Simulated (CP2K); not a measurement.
# A workflow on P3H3 (cyclo-(PH)3)

Aim: a geometry optimisation (GFN2-xTB), then a short trajectory (GFN2-xTB) of P3H3 (cyclo-(PH)3). 

Program for the calculation: CP2K 2026.2.

## Step 1: The structure to begin with

P3H3: 6 atoms, total charge 0, spin state singlet. Geometry: relaxed at GFN2-xTB. The run starts from this shape.

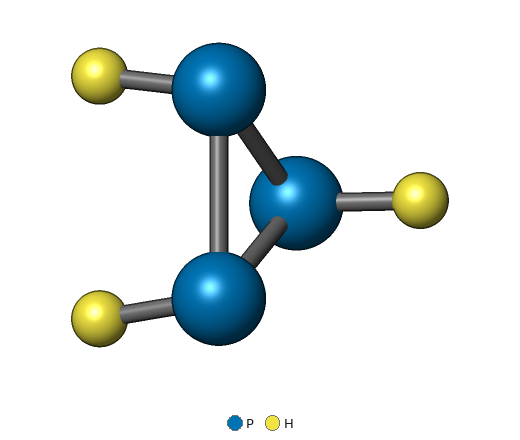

Viewed from a chosen angle; phosphorus blue, hydrogen yellow.

## Step 2: A geometry optimisation at GFN2-xTB (run 1)

Input file qs.inp:

```
&GLOBAL
   PROJECT qs
   RUN_TYPE GEO_OPT
   PRINT_LEVEL LOW
&END GLOBAL
&MOTION
   &GEO_OPT
      OPTIMIZER LBFGS
      MAX_ITER 100
      MAX_FORCE 4.5E-04
      RMS_FORCE 3.0E-04
   &END GEO_OPT
   &PRINT
      &TRAJECTORY
         &EACH
            GEO_OPT 1
         &END EACH
      &END TRAJECTORY
      &FORCES ON
         &EACH
            GEO_OPT 1
         &END EACH
      &END FORCES
      &RESTART OFF
      &END RESTART
      &RESTART_HISTORY OFF
      &END RESTART_HISTORY
   &END PRINT
&END MOTION
&FORCE_EVAL
   METHOD QUICKSTEP
   &DFT
      &QS
         METHOD XTB
         EPS_DEFAULT 1.0E-10
         &XTB
            GFN_TYPE TBLITE
            &TBLITE
               METHOD GFN2
            &END TBLITE
            CHECK_ATOMIC_CHARGES F
         &END XTB
      &END QS
      &POISSON
         PERIODIC NONE
         POISSON_SOLVER ANALYTIC
      &END POISSON
      &SCF
         SCF_GUESS ATOMIC
         EPS_SCF 1.0E-06
         MAX_SCF 150
         ADDED_MOS 4
         &DIAGONALIZATION
            ALGORITHM STANDARD
         &END DIAGONALIZATION
         &MIXING
            METHOD DIRECT_P_MIXING
            ALPHA 0.4
         &END MIXING
      &END SCF
      &PRINT
         &MOMENTS
            PERIODIC F
            REFERENCE COM
            MAX_MOMENT 1
         &END MOMENTS
         &MULLIKEN OFF
         &END MULLIKEN
         &HIRSHFELD OFF
         &END HIRSHFELD
      &END PRINT
   &END DFT
   &SUBSYS
      &CELL
         ABC 12.3 12.2 13.6
         PERIODIC NONE
      &END CELL
      &COORD
         P      7.282685     5.474790     7.577150
         P      6.046925     7.192610     6.979520
         P      5.764695     5.257030     6.044670
         H      6.454655     5.007390     8.605950
         H      5.017315     7.005440     7.910850
         H      6.650925     5.529030     4.994050
      &END COORD
   &END SUBSYS
&END FORCE_EVAL
```

Launch:

```
OMP_NUM_THREADS=1 cp2k.psmp -i qs.inp > qs.out 2>&1
```

Output, cut to the lines that bear on the results:

```text
CP2K| version string:                                       CP2K version 2026.2
[...]
 GLOBAL| Method name                                                        CP2K
[...]
 GLOBAL| Run type                                                        GEO_OPT
[...]
                             - Atoms:                                          6
[...]
                             - Spherical basis functions:                     30
[...]
 Number of electrons:                                                         18
[...]
  *** SCF run converged in    13 steps ***
[...]
 ENERGY| Total FORCE_EVAL ( QS ) energy [hartree]             -9.091631466595702
[...]
 OPT| Step number                                                              1
[...]
 OPT| Total energy [hartree]                                       -9.0916314688
[...]
 ***                    GEOMETRY OPTIMIZATION COMPLETED                      ***
[...]
  *** SCF run converged in     1 steps ***
[...]
  Fermi energy:                                                -0.30572337536469
[...]
 TB_DIPOLE| Moment [Debye]         -0.35187841      -0.16083559       0.26512158
 TB_DIPOLE| Derivative [a.u.]       0.00000000       0.00000000       0.00000000
 ENERGY| Total FORCE_EVAL ( QS ) energy [hartree]             -9.091631468798511
[...]
```

Run time: 1.2 s. Hardware: 1 thread of AMD EPYC 7R43 (Zen 3), shared host; peak memory 0.18 GiB.

(Continued in part 2 of 2.)
